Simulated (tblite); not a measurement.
## Geometry relaxation, with input and output: C₆H₈BCl

System: C₆H₈BCl, SMILES ClB[C@@H]1C=C[C@@H]2C[C@H]12.
Method: GFN2-xTB geometry optimisation, gas phase (tblite 0.8.0).

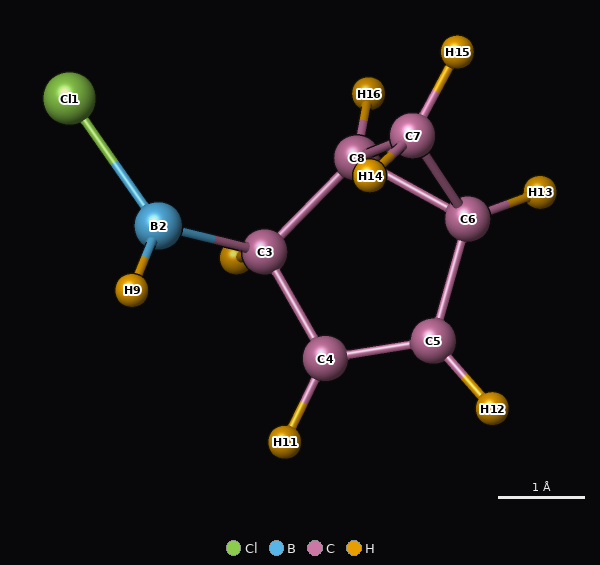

*The structure as given in the input (ball-and-stick view, seen on its broad side; atoms are numbered from 1 in the order of the input).*

Input file
```
{"job": {"xc": "GFN2-xTB", "basis": "xTB", "kind": "relax"}, "charge": 0, "multiplicity": 1}
Cl     0.141600     0.994500     3.269200
B      0.894900     0.127100     1.829700
C     -0.013200    -0.636700     0.779200
C      0.780900    -1.270600    -0.309300
C      0.410200    -0.871500    -1.496800
C     -0.700000     0.127400    -1.457200
C     -0.370400     1.461500    -0.799300
C     -0.963900     0.330500     0.038900
H      2.081500     0.114100     1.728000
H     -0.621700    -1.411900     1.303800
H      1.558200    -2.016300    -0.133000
H      0.861600    -1.229400    -2.420800
H     -1.634000    -0.005100    -2.030400
H      0.715700     1.657100    -0.645300
H     -1.092700     2.275300    -1.043300
H     -2.056400     0.362700     0.290500
```

The first line tells a small driver script what to run in tblite; the rest is the geometry in Å.

Launch command:
```bash
OMP_NUM_THREADS=1 python <driver script> task.json out
```

Log
```
step      E/eV     max force
  0    -616.96814    2.041
  1    -617.18107    1.588
  2    -617.36506    1.064
  3    -617.41011    0.616
  4    -617.44752    0.471
  5    -617.46741    0.474
  6    -617.48958    0.329
  7    -617.50438    0.297
  8    -617.51463    0.243
  9    -617.51847    0.122
 10    -617.52045    0.105
 11    -617.52194    0.104
 12    -617.52309    0.074
 13    -617.52391    0.083
 14    -617.52455    0.079
 15    -617.52520    0.067
 16    -617.52590    0.065
 17    -617.52663    0.076
 18    -617.52734    0.069
 19    -617.52801    0.074
 20    -617.52869    0.074
 21    -617.52942    0.087
 22    -617.53020    0.073
 23    -617.53088    0.061
 24    -617.53132    0.051
 25    -617.53162    0.039
 26    -617.53191    0.038
 27    -617.53224    0.046
 28    -617.53256    0.036
 29    -617.53280    0.035
 30    -617.53297    0.032
 31    -617.53312    0.025
 32    -617.53327    0.034
 33    -617.53342    0.036
 34    -617.53356    0.032
 35    -617.53371    0.029
 36    -617.53385    0.026
 37    -617.53394    0.020
 38    -617.53399    0.013
 39    -617.53402    0.013
 40    -617.53405    0.013
 41    -617.53408    0.015
 42    -617.53410    0.014
 43    -617.53414    0.016
 44    -617.53418    0.016
 45    -617.53424    0.019
 46    -617.53431    0.021
 47    -617.53440    0.023
 48    -617.53448    0.024
 49    -617.53457    0.022
 50    -617.53468    0.026
 51    -617.53485    0.037
 52    -617.53509    0.049
 53    -617.53544    0.058
 54    -617.53592    0.060
 55    -617.53656    0.062
 56    -617.53729    0.073
 57    -617.53788    0.063
 58    -617.53691    0.216
 59    -617.53862    0.066
 60    -617.53892    0.050
 61    -617.53950    0.037
 62    -617.54012    0.050
 63    -617.54044    0.049
 64    -617.54074    0.042
 65    -617.54099    0.042
 66    -617.54130    0.043
 67    -617.54164    0.063
 68    -617.54205    0.070
 69    -617.54254    0.060
 70    -617.54342    0.070
 71    -617.54409    0.082
 72    -617.54519    0.101
 73    -617.54614    0.082
 74    -617.54684    0.108
 75    -617.54721    0.099
 76    -617.54822    0.073
 77    -617.54929    0.091
 78    -617.55009    0.072
 79    -617.55089    0.063
 80    -617.55169    0.062
 81    -617.55241    0.081
 82    -617.55319    0.060
 83    -617.55367    0.054
 84    -617.55429    0.045
 85    -617.55476    0.054
 86    -617.55565    0.079
 87    -617.55643    0.083
 88    -617.55698    0.048
 89    -617.55740    0.065
 90    -617.55779    0.040
 91    -617.55820    0.026
 92    -617.55827    0.023
 93    -617.55831    0.020
 94    -617.55834    0.013
 95    -617.55837    0.007
 96    -617.55838    0.006
 97    -617.55839    0.006
 98    -617.55839    0.003
 99    -617.55839    0.002
```

Trajectory as extended XYZ (Å, eV, eV/Å), 7 of the 12 frames kept, from step=0 to step=99
```
16
Properties=species:S:1:pos:R:3:forces:R:3 step=0 energy=-616.96814
Cl    0.1416    0.9945    3.2692    0.8230  -0.9330  -1.6180
B     0.8949    0.1271    1.8297   -0.2980   0.5760   1.3490
C    -0.0132   -0.6367    0.7792   -0.4860   0.4390   1.0940
C     0.7809   -1.2706   -0.3093    0.4590  -0.7560   0.5770
C     0.4102   -0.8715   -1.4968   -0.4130   0.3760  -1.8310
C    -0.7000    0.1274   -1.4572   -0.3570  -0.2150   0.6760
C    -0.3704    1.4615   -0.7993   -0.5340  -0.7130   0.1490
C    -0.9639    0.3305    0.0389   -0.6050  -0.1310  -0.7470
H     2.0815    0.1141    1.7280   -0.5070   0.2090   0.2290
H    -0.6217   -1.4119    1.3038    0.2240   0.4080  -0.2670
H     1.5582   -2.0163   -0.1330   -0.2930   0.4290   0.1370
H     0.8616   -1.2294   -2.4208   -0.2890   0.2210   0.1680
H    -1.6340   -0.0051   -2.0304    1.0290   0.2510  -0.2640
H     0.7157    1.6571   -0.6453   -1.2520   0.1710  -0.2350
H    -1.0927    2.2753   -1.0433    1.1460  -0.5090   0.3290
H    -2.0564    0.3627    0.2905    1.3540   0.1760   0.2550
16
Properties=species:S:1:pos:R:3:forces:R:3 step=18 energy=-617.52734
Cl    0.1467    0.9454    3.1576   -0.0120   0.0100  -0.0160
B     0.8808    0.1402    1.8659    0.0090   0.0140   0.0130
C    -0.0129   -0.6172    0.7901    0.0260  -0.0110   0.0310
C     0.7786   -1.2623   -0.3187   -0.0400  -0.0470   0.0120
C     0.3722   -0.8912   -1.5250    0.0100  -0.0300  -0.0030
C    -0.7378    0.0806   -1.4436    0.0260   0.0300  -0.0490
C    -0.3916    1.3899   -0.7841    0.0010   0.0080   0.0110
C    -0.9902    0.2852    0.0298    0.0120   0.0070   0.0110
H     2.0531    0.1550    1.7927   -0.0040   0.0240   0.0430
H    -0.5950   -1.3895    1.3136    0.0070  -0.0230  -0.0310
H     1.5797   -1.9471   -0.1003    0.0130   0.0290  -0.0020
H     0.7757   -1.2295   -2.4625   -0.0120  -0.0060  -0.0330
H    -1.5125    0.0613   -2.1940   -0.0650  -0.0220  -0.0080
H     0.6508    1.6335   -0.6447   -0.0010   0.0030  -0.0010
H    -1.0244    2.2356   -1.0090    0.0400   0.0350   0.0080
H    -1.9809    0.4190    0.4360   -0.0110  -0.0210   0.0160
16
Properties=species:S:1:pos:R:3:forces:R:3 step=36 energy=-617.53385
Cl    0.0685    0.9779    3.1183    0.0100  -0.0050  -0.0170
B     0.8686    0.1491    1.8797   -0.0010  -0.0120  -0.0200
C     0.0110   -0.6233    0.7836   -0.0060  -0.0030   0.0250
C     0.7900   -1.2599   -0.3394    0.0010   0.0030   0.0160
C     0.3538   -0.8989   -1.5391    0.0030  -0.0160   0.0010
C    -0.7509    0.0783   -1.4389    0.0020   0.0130  -0.0070
C    -0.3743    1.3812   -0.7816    0.0000   0.0100   0.0160
C    -0.9754    0.2824    0.0390    0.0000   0.0190   0.0020
H     2.0427    0.1782    1.8614   -0.0140  -0.0060   0.0160
H    -0.5651   -1.4101    1.2932    0.0080  -0.0030   0.0000
H     1.6034   -1.9346   -0.1350   -0.0020   0.0130  -0.0040
H     0.7317   -1.2426   -2.4858    0.0060  -0.0040  -0.0070
H    -1.5461    0.0627   -2.1687   -0.0160  -0.0040  -0.0110
H     0.6760    1.5983   -0.6565    0.0060   0.0060  -0.0050
H    -0.9829    2.2487   -0.9893   -0.0100  -0.0090  -0.0060
H    -1.9586    0.4214    0.4631    0.0120  -0.0020   0.0000
16
Properties=species:S:1:pos:R:3:forces:R:3 step=54 energy=-617.53592
Cl    0.0640    1.0538    3.0641    0.0150   0.0040  -0.0050
B     0.8704    0.1209    1.9067    0.0420   0.0150  -0.0160
C     0.0273   -0.6105    0.7772   -0.0020  -0.0060   0.0400
C     0.8091   -1.2408   -0.3466   -0.0170   0.0000  -0.0010
C     0.3492   -0.8967   -1.5422    0.0390   0.0340  -0.0300
C    -0.7594    0.0757   -1.4386   -0.0310  -0.0100   0.0140
C    -0.3869    1.3885   -0.7971   -0.0080  -0.0130   0.0200
C    -0.9657    0.2901    0.0397   -0.0070   0.0250   0.0340
H     2.0406    0.0391    1.9731   -0.0200  -0.0030   0.0280
H    -0.5481   -1.4086    1.2719    0.0080  -0.0130   0.0200
H     1.6349   -1.9022   -0.1466   -0.0250   0.0140  -0.0070
H     0.7170   -1.2424   -2.4912    0.0270  -0.0170  -0.0350
H    -1.5654    0.0439   -2.1554   -0.0150   0.0080  -0.0320
H     0.6615    1.6259   -0.6907   -0.0040  -0.0180  -0.0030
H    -1.0158    2.2429   -1.0018    0.0220  -0.0150  -0.0060
H    -1.9404    0.4292    0.4817   -0.0240  -0.0050  -0.0210
16
Properties=species:S:1:pos:R:3:forces:R:3 step=63 energy=-617.54044
Cl    0.1118    1.1708    2.9910    0.0070   0.0310  -0.0220
B     0.8811    0.0922    1.9400    0.0020  -0.0070  -0.0070
C     0.0470   -0.5854    0.7705    0.0000  -0.0130   0.0190
C     0.8287   -1.2069   -0.3604   -0.0050  -0.0140   0.0110
C     0.3506   -0.8805   -1.5541    0.0060   0.0110   0.0060
C    -0.7766    0.0703   -1.4407   -0.0060   0.0030  -0.0110
C    -0.4150    1.3930   -0.8122    0.0150  -0.0220  -0.0280
C    -0.9681    0.2930    0.0394    0.0110   0.0320   0.0160
H     2.0073   -0.1715    2.1471   -0.0220  -0.0010  -0.0240
H    -0.5040   -1.4022    1.2681   -0.0070  -0.0020  -0.0070
H     1.6648   -1.8554   -0.1649    0.0050   0.0100   0.0010
H     0.7147   -1.2320   -2.5040    0.0010   0.0200   0.0090
H    -1.5881    0.0203   -2.1506   -0.0170   0.0110  -0.0160
H     0.6336    1.6384   -0.7268   -0.0080   0.0020   0.0230
H    -1.0525    2.2403   -1.0227    0.0200  -0.0350   0.0270
H    -1.9430    0.4244    0.4843   -0.0020  -0.0270   0.0030
16
Properties=species:S:1:pos:R:3:forces:R:3 step=81 energy=-617.55241
Cl    0.3265    1.4713    2.6874    0.0380  -0.0620  -0.0350
B     0.8718    0.0618    1.9259    0.0090   0.0520   0.0460
C     0.0176   -0.6161    0.7751   -0.0120   0.0200   0.0060
C     0.8401   -1.1889   -0.3569   -0.0120   0.0210  -0.0270
C     0.3740   -0.8413   -1.5488   -0.0170  -0.0360   0.0000
C    -0.7851    0.0700   -1.4337    0.0200   0.0130  -0.0140
C    -0.4500    1.3815   -0.7686    0.0090  -0.0150   0.0170
C    -1.0030    0.2552    0.0486    0.0100   0.0070  -0.0130
H     1.8835   -0.4196    2.2822   -0.0300   0.0390   0.0310
H    -0.5077   -1.4619    1.2496    0.0040   0.0160   0.0090
H     1.7082   -1.7936   -0.1611   -0.0340  -0.0330  -0.0020
H     0.7722   -1.1491   -2.4992    0.0050   0.0020  -0.0250
H    -1.5819    0.0178   -2.1609    0.0090   0.0310   0.0080
H     0.5968    1.6236   -0.6519   -0.0190   0.0410  -0.0090
H    -1.0837    2.2342   -0.9656    0.0000  -0.0500   0.0210
H    -1.9868    0.3638    0.4817    0.0210  -0.0450  -0.0130
16
Properties=species:S:1:pos:R:3:forces:R:3 step=99 energy=-617.55839
Cl    0.4338    1.5673    2.5437    0.0000  -0.0010  -0.0010
B     0.8757    0.0630    1.9176    0.0010   0.0000   0.0020
C     0.0160   -0.6279    0.7748   -0.0010   0.0010  -0.0010
C     0.8392   -1.1980   -0.3602   -0.0010  -0.0010  -0.0010
C     0.3870   -0.8303   -1.5516   -0.0010  -0.0010  -0.0010
C    -0.7701    0.0824   -1.4352    0.0000   0.0000  -0.0020
C    -0.4670    1.3862   -0.7419    0.0000   0.0010   0.0000
C    -1.0079    0.2369    0.0482   -0.0010   0.0000  -0.0010
H     1.8199   -0.4726    2.3661    0.0010   0.0000   0.0010
H    -0.4997   -1.4749    1.2554   -0.0010   0.0010   0.0010
H     1.6890   -1.8283   -0.1657    0.0010   0.0010   0.0000
H     0.7897   -1.1304   -2.5032    0.0000   0.0000  -0.0010
H    -1.5591    0.0414   -2.1712    0.0000   0.0000   0.0000
H     0.5694    1.6604   -0.6108    0.0000   0.0010   0.0020
H    -1.1241    2.2217   -0.9310    0.0010   0.0000   0.0000
H    -1.9995    0.3119    0.4691    0.0010  -0.0010   0.0010
```

Key numbers

```tsv
quantity	value
outcome	converged
total energy	−617.5584 eV
hardware	1 CPU thread, shared host
wall time	0.68 s
peak memory	0.18 GiB
```

Hardware used: one thread of Arm Neoverse V1. The machine was shared with other jobs.
